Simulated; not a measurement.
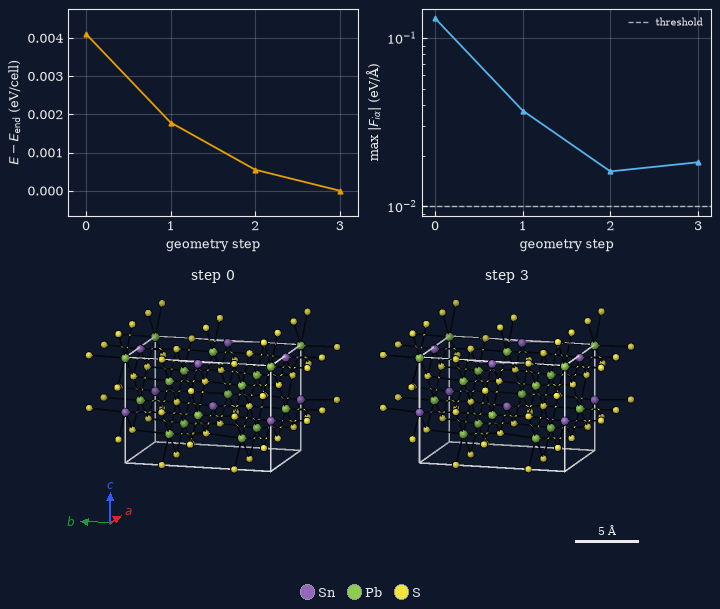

First and last geometry of a relaxation of crystalline SnPb3S4 (a generated structure, set up in Fmm2), with the history of the run. Style: ball-and-stick. Shown: the conventional cell (4 times the calculation's cell), from a free direction. Lengths and directions refer to the drawn axes.

Theory: DFT PBE, scalar-relativistic, plane waves, PAW. Set-up: plane-wave cutoff 420 eV; k-point mesh 8 × 8 × 8; occupations gaussian; smearing width 0.01 eV; no spin polarisation; cell relaxed at fixed volume; force threshold 0.01 eV/Å; at most 30 steps.

> What do the curves and the structures tell?

The run was cut off at its time limit before the relaxation converged, so the last structure is only a point on the way. The atom that moves furthest relative to the cell is the Sn atom (0.027 Å along −c). Largest moves by element: Sn 0.027 Å, S 0.021 Å, Pb 0.013 Å. The drawn cell changes at constant volume: a 8.649 → 8.641 Å (−0.1 %), b 12.170 → 12.160 Å (−0.1 %), c 8.664 → 8.679 Å (+0.2 %). Near-neighbour distances that change, for instance: S–Sn 2.725 → 2.687 Å, Pb–S 3.091 → 3.110 Å, Pb–S 3.030 → 3.014 Å, Pb–S 3.057 → 3.044 Å. The space group stays Fmm2 (No. 42). After 3 geometry steps the energy has fallen by 4.1 meV per cell of the calculation. Largest force component: 0.13 eV/Å at the start, 0.018 eV/Å at the end. The pressure goes from −2.50 to −2.32 GPa. Cost: 2.8 min on 4 threads of AMD EPYC 7R43 64-Core Processor (Zen 3), with other jobs on the host, peak memory 1.2 GiB.
